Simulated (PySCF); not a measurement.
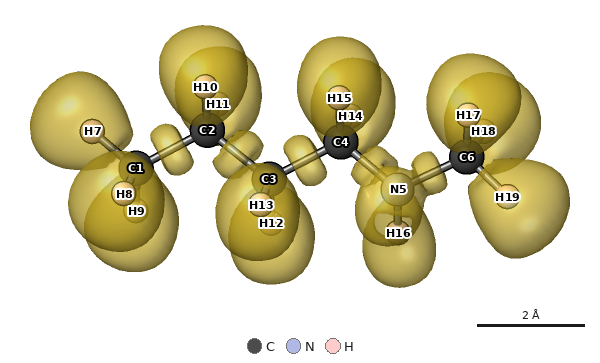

The picture shows: C5H13N (n-butylmethylamine). Isosurface of the ELF at 0.75 (yellow), seen across its widest extent. Only the valence region is drawn (cores and ρ < 0.01 e/Å³ removed).

Geometry: PBE0-D3(BJ)/def2-SVP.

These are results of PySCF 2.14.0, PBE0/pcSseg-1, SCF density, gas phase, non-relativistic, not measurements.

The calculation's input:

```
{"job": {"kind": "nmr", "xc": "PBE0", "basis": "pcSseg-1"}, "charge": 0, "multiplicity": 1}
C     -2.974342     0.748175    -0.179738
C     -1.552299     0.562945    -0.684460
C     -0.588699     0.085919     0.391969
C      0.828468    -0.127442    -0.110466
N      1.721080    -0.514586     0.953827
C      3.080300    -0.733506     0.533892
H     -3.646571     1.101724    -0.976231
H     -3.013609     1.483252     0.640205
H     -3.386768    -0.197270     0.208304
H     -1.181746     1.514674    -1.104972
H     -1.547443    -0.155459    -1.523429
H     -0.966360    -0.860434     0.823624
H     -0.558018     0.808442     1.225338
H      0.812847    -0.858340    -0.954277
H      1.204445     0.816411    -0.547368
H      1.358871    -1.342124     1.422087
H      3.513037     0.209589     0.159716
H      3.201013    -1.486634    -0.277307
H      3.695840    -1.055394     1.387645
```

Command:

```sh
OMP_NUM_THREADS=1 python probes_run.py task.json out
```

Q: What do the ELF domains correspond to?

A: The surface consists of three regions between bonded C–C atoms (shared pairs), twelve regions around hydrogen nuclei and one joined region spread over several atoms (H, N), in which their bonds and any lone pairs are merged.

Values along some short contacts:
C–N (1.44 Å): the ELF peaks at about 0.95 between the atoms, as expected for a covalent bond. C–C (1.52 Å): the ELF peaks at about 0.95 between the atoms (a covalent bond).

Run time: the PBE0/pcSseg-1 NMR shielding run behind this (19 atoms in its input) took 24 s of wall time on one thread of Arm Neoverse V1, with a peak memory of 0.95 GiB. The host was shared with other jobs.
